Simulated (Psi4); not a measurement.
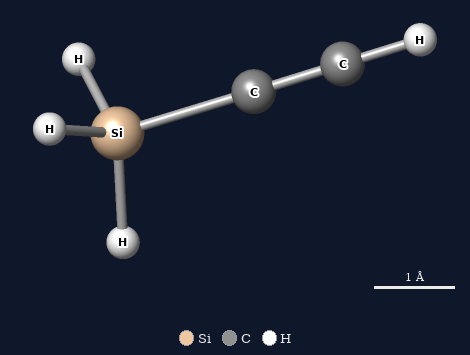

Figure 1. The structure (ball-and-stick view, seen at a tilt).

**C₂H₄Si: single-point calculation**

System: C₂H₄Si (Si(CCH)H3), SMILES [H][Si]([H])([H])C#C.
Method: PWPB95/DZP, RKS (Psi4 1.11).

The geometry comes from this level: GFN2-xTB.

## Input file (c2h4si.py)
```python
import psi4

psi4.set_memory(1600000000)
psi4.set_num_threads(1)
psi4.set_output_file('psi4.out', False)

with open('c2h4si.xyz') as f:
    atoms = ''.join(f.readlines()[2:])
geom = psi4.geometry('0 1\n' + atoms + 'no_reorient\nno_com')

options = {'reference': 'rks', 'freeze_core': True, 'd_convergence': 0.0001, 'maxiter': 80}
psi4.set_options(options)

e, wfn = psi4.energy("pwpb95/DZP", return_wfn=True)
print(f'pwpb95/DZP energy: {e:.10f} Eh')
```

## File c2h4si.xyz
```
7
C2H4Si
Si    -0.001310     0.003080    -1.091050
C     -0.008950     0.001360     0.757280
C      0.000000    -0.004760     1.959370
H      0.006250    -0.009300     3.011790
H      1.393830     0.007600    -1.537640
H     -0.698780     1.206490    -1.549220
H     -0.691030    -1.204480    -1.550540
```

Run on 1 thread of Intel Xeon (Granite Rapids), 192 GiB of memory available, shared host.

Launched with:
```bash
python c2h4si.py
```

## Output
```
Psi4 1.11 release

   => Loading Basis Set <=

    Name: DZP
    Role: ORBITAL
    Keyword: BASIS

         ---------------------------------------------------------
                                   SCF
                              RKS Reference
                        1 Threads,   1525 MiB Core
         ---------------------------------------------------------

  ==> Geometry <==

    Molecular point group: c1
    Full point group: C1

    Geometry (in Angstrom), charge = 0, multiplicity = 1:

       Center              X                  Y                   Z               Mass
    ------------   -----------------  -----------------  -----------------  -----------------
         SI          -0.001310000000     0.003080000000    -1.091050000000    27.976926534650
         C           -0.008950000000     0.001360000000     0.757280000000    12.000000000000
         C            0.000000000000    -0.004760000000     1.959370000000    12.000000000000
         H            0.006250000000    -0.009300000000     3.011790000000     1.007825032230
         H            1.393830000000     0.007600000000    -1.537640000000     1.007825032230
         H           -0.698780000000     1.206490000000    -1.549220000000     1.007825032230
         H           -0.691030000000    -1.204480000000    -1.550540000000     1.007825032230

  Running in c1 symmetry.

  Rotational constants: A =      2.87591  B =      0.15971  C =      0.15971 [cm^-1]
  Rotational constants: A =  86217.60807  B =   4788.00724  C =   4787.85963 [MHz]
  Nuclear repulsion =   82.929912490938520

  Charge       = 0
  Multiplicity = 1
  Electrons    = 30
  Nalpha       = 15
  Nbeta        = 15

  ==> Algorithm <==

  SCF Algorithm Type is DF.
  DIIS enabled.
  MOM disabled.
  Fractional occupation disabled.
  Guess Type is SAD.
  Energy threshold   = 1.00e-06
  Density threshold  = 1.00e-04
  Integral threshold = 1.00e-12

  ==> Primary Basis <==

  Basis Set: DZP
    Blend: DZP
    Number of shells: 37
    Number of basis functions: 76
    Number of Cartesian functions: 76
    Spherical Harmonics?: false
    Max angular momentum: 2

  ==> DFT Potential <==

   => LibXC <=

    Version 7.1.2

   => Composite Functional: PWPB95 <=

    PWPB95 SOS Double Hybrid XC Functional

    Deriv               =              1
    GGA                 =           TRUE
    Meta                =           TRUE

    Exchange Hybrid     =           TRUE
    MP2 Hybrid          =           TRUE

   => Exchange Functionals <=

    0.5000   XC_GGA_X_MPW91

   => Exact (HF) Exchange <=

    0.5000               HF

   => Correlation Functionals <=

    0.7310   XC_MGGA_C_BC95

   => MP2 Correlation <=

    MP2 SCS Hybrid      =           TRUE
    MP2 OS Alpha        =       0.269000
    MP2 SS Alpha        =       0.000000

   => LibXC Density Thresholds  <==

    XC_MGGA_C_BC95:  1.00E-14
    XC_GGA_X_MPW91:  1.00E-15

   => Molecular Quadrature <=

    Radial Scheme          =       TREUTLER
    Pruning Scheme         =           NONE
    Nuclear Scheme         =       TREUTLER

    Blocking Scheme        =         OCTREE
    BS radius alpha        =              1
    Pruning alpha          =              1
    Radial Points          =             75
    Spherical Points       =            302
    Total Points           =         151514
    Total Blocks           =           1211
    Max Points             =            256
    Max Functions          =             75
    Weights Tolerance      =       1.00E-15

   => Loading Basis Set <=

    Name: (DZP AUX)
    Role: JKFIT
    Keyword: DF_BASIS_SCF

  ==> Integral Setup <==

  DFHelper Memory: AOs need 0.020 GiB; user supplied 0.483 GiB.
  SCF_SUBTYPE=INCORE selected. In-core MEM_DF algorithm will be used.
  Using in-core AOs.

  ==> MemDFJK: Density-Fitted J/K Matrices <==

    J tasked:                   Yes
    K tasked:                   Yes
    wK tasked:                   No
    Memory [MiB]:               494
    Algorithm:                 Core
    Schwarz Cutoff:           1E-12
    Mask sparsity (%):       4.3975
    Fitting Condition:        1E-10

   => Auxiliary Basis Set <=

  Basis Set: (DZP AUX)
    Blend: DEF2-UNIVERSAL-JKFIT
    Number of shells: 112
    Number of basis functions: 413
    Number of Cartesian functions: 413
    Spherical Harmonics?: false
    Max angular momentum: 4

  Cached 100.0% of DFT collocation blocks in 0.635 [GiB].

  Minimum eigenvalue in the overlap matrix is 1.3192048998E-03.
  Reciprocal condition number of the overlap matrix is 2.1751840684E-04.
    Using symmetric orthogonalization.

  ==> Pre-Iterations <==

  SCF Guess: Superposition of Atomic Densities via on-the-fly atomic UHF (no occupation information).

   -------------------------
    Irrep   Nso     Nmo
   -------------------------
     A         76      76
   -------------------------
    Total      76      76
   -------------------------

  ==> Iterations <==

                           Total Energy        Delta E     RMS |[F,P]|

   @DF-RKS iter SAD:  -366.97374072905683   -3.66974e+02   0.00000e+00
   @DF-RKS iter   1:  -367.67687371783916   -7.03133e-01   5.60033e-03 DIIS/ADIIS
   @DF-RKS iter   2:  -367.72395056106416   -4.70768e-02   4.34494e-03 DIIS/ADIIS
   @DF-RKS iter   3:  -367.78772079235137   -6.37702e-02   9.94960e-04 DIIS/ADIIS
   @DF-RKS iter   4:  -367.79028380854214   -2.56302e-03   3.09752e-04 DIIS/ADIIS
   @DF-RKS iter   5:  -367.79058408587821   -3.00277e-04   4.95951e-05 DIIS
   @DF-RKS iter   6:  -367.79059255449494   -8.46862e-06   4.86065e-06 DIIS
   @DF-RKS iter   7:  -367.79059269335534   -1.38860e-07   6.24394e-07 DIIS
  Energy and wave function converged.

  ==> Post-Iterations <==

   Electrons on quadrature grid:
      Ntotal   =   29.9999974131 ; deviation = -2.587e-06

    Orbital Energies [Eh]
    ---------------------

    Doubly Occupied:

       1A    -67.152278     2A    -10.592099     3A    -10.575810
       4A     -5.606198     5A     -3.872324     6A     -3.871310
       7A     -3.871308     8A     -0.848771     9A     -0.657699
      10A     -0.596780    11A     -0.456765    12A     -0.419152
      13A     -0.419122    14A     -0.332075    15A     -0.332034

    Virtual:

      16A      0.054711    17A      0.054773    18A      0.079949
      19A      0.160372    20A      0.160443    21A      0.175055
      22A      0.198632    23A      0.254112    24A      0.319344
      25A      0.371656    26A      0.371799    27A      0.410737
      28A      0.410795    29A      0.411004    30A      0.522170
      31A      0.522301    32A      0.660757    33A      0.792822
      34A      0.792900    35A      0.800729    36A      0.858151
      37A      0.858210    38A      0.861113    39A      0.980792
      40A      1.015992    41A      1.189749    42A      1.250922
      43A      1.251250    44A      1.468091    45A      1.472497
      46A      1.474297    47A      1.513644    48A      1.513735
      49A      1.853588    50A      1.920118    51A      1.920725
      52A      1.930040    53A      1.930637    54A      2.076387
      55A      2.076525    56A      2.082783    57A      2.141978
      58A      2.142209    59A      2.310783    60A      2.487319
      61A      2.717027    62A      2.717364    63A      2.833099
      64A      2.833111    65A      2.971293    66A      3.330448
      67A      3.576714    68A      4.013717    69A      4.735557
      70A      5.267464    71A      5.267726    72A      5.444754
      73A      6.307185    74A     26.859337    75A     26.979539
      76A    145.859068

    Final Occupation by Irrep:
              A
    DOCC [    15 ]
    NA   [    15 ]
    NB   [    15 ]

  @DF-RKS Final Energy:  -367.79059269335534

   => Energetics <=

    Nuclear Repulsion Energy =             82.9299124909385199
    One-Electron Energy =                -670.0110824824430438
    Two-Electron Energy =                 236.2028255324975419
    DFT Exchange-Correlation Energy =     -16.9122482343483398
    Empirical Dispersion Energy =           0.0000000000000000
    VV10 Nonlocal Energy =                  0.0000000000000000
    Total Energy =                       -367.7905926933553928

Computation Completed

Properties will be evaluated at   0.000000,   0.000000,   0.000000 [a0]

Properties computed using the SCF density matrix

 Multipole Moments:

 ------------------------------------------------------------------------------------
     Multipole            Electronic (a.u.)      Nuclear  (a.u.)        Total (a.u.)
 ------------------------------------------------------------------------------------

 L = 1.  Multiply by 2.5417464519 to convert [e a0] to [Debye]
 Dipole X            :          0.1215995           -0.1167284            0.0048712
 Dipole Y            :         -0.0451780            0.0435204           -0.0016576
 Dipole Z            :          1.1535116           -1.1346105            0.0189011
 Magnitude           :                                                    0.0195890

 ------------------------------------------------------------------------------------

	total time  =          4 seconds =       0.07 minutes

   => Loading Basis Set <=

    Name: (DZP AUX)
    Role: RIFIT
    Keyword: DF_BASIS_MP2

	 --------------------------------------------------------
	                          DF-MP2
	      2nd-Order Density-Fitted Moller-Plesset Theory
	              RMP2 Wavefunction,   1 Threads

	 --------------------------------------------------------

   => Auxiliary Basis Set <=

  Basis Set: (DZP AUX)
    Blend: DEF2-QZVPP-RI
    Number of shells: 171
    Number of basis functions: 673
    Number of Cartesian functions: 888
    Spherical Harmonics?: true
    Max angular momentum: 5

	 --------------------------------------------------------
	                 NBF =    76, NAUX =   673
	 --------------------------------------------------------
	   CLASS    FOCC     OCC    AOCC    AVIR     VIR    FVIR
	   PAIRS       7      15       8      61      61       0
	 --------------------------------------------------------

	-----------------------------------------------------------
	 ==================> DF-MP2 Energies <====================
	-----------------------------------------------------------
	 Reference Energy          =    -367.7905926933553360 [Eh]
	 Singles Energy            =      -0.0000000000000000 [Eh]
	 Same-Spin Energy          =      -0.0972322347248158 [Eh]
	 Opposite-Spin Energy      =      -0.3467379059487867 [Eh]
	 Correlation Energy        =      -0.4439701406736025 [Eh]
	 Total Energy              =    -368.2345628340289636 [Eh]
	-----------------------------------------------------------
	 ================> DF-SCS-MP2 Energies <==================
	-----------------------------------------------------------
	 SCS Same-Spin Scale       =       0.0000000000000000 [-]
	 SCS Opposite-Spin Scale   =       0.2690000000000000 [-]
	 SCS Same-Spin Energy      =      -0.0000000000000000 [Eh]
	 SCS Opposite-Spin Energy  =      -0.0932724967002236 [Eh]
	 SCS Correlation Energy    =      -0.4484962320468159 [Eh]
	 SCS Total Energy          =    -368.2390889254021431 [Eh]
	-----------------------------------------------------------

    PWPB95 Energy Summary
    ---------------------
    DFT Reference Energy                  =  -367.7905926933553360
    Scaled MP2 Correlation                =    -0.0932724967002236
    @Final double-hybrid DFT total energy =  -367.8838651900555874

	total time  =          0 seconds =       0.00 minutes
```

## Standard output
```
pwpb95/DZP energy: -367.8838651901 Eh
```

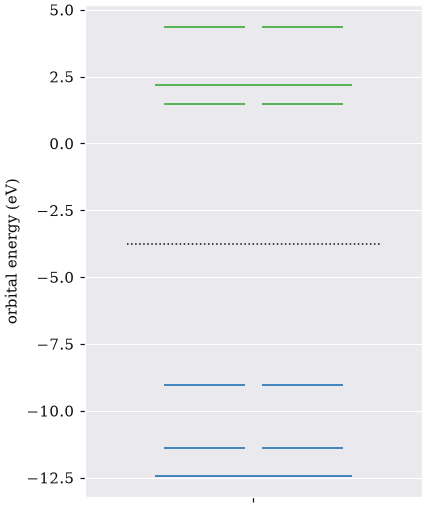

Figure 2. Orbital energies near the frontier; the dotted line parts filled from empty levels, and levels within 0.02 eV of each other stand side by side. Highest filled −9.04 eV, lowest empty 1.49 eV, 10.53 eV apart.

## Summary

| quantity | value |
| --- | --- |
| outcome | converged |
| total energy | −367.883865 hartree |
| SCF energy | −367.790593 hartree |
| basis functions | 76 |
| HOMO | −9.04 eV |
| LUMO | 1.49 eV |
| wall time | 5.4 s |
| peak memory | 0.87 GiB |

## Remarks

Settings chosen away from the usual ones: d_convergence set to 0.0001. These settings are looser than, or depart from, a standard set-up, so the numbers are not reference values for this system.
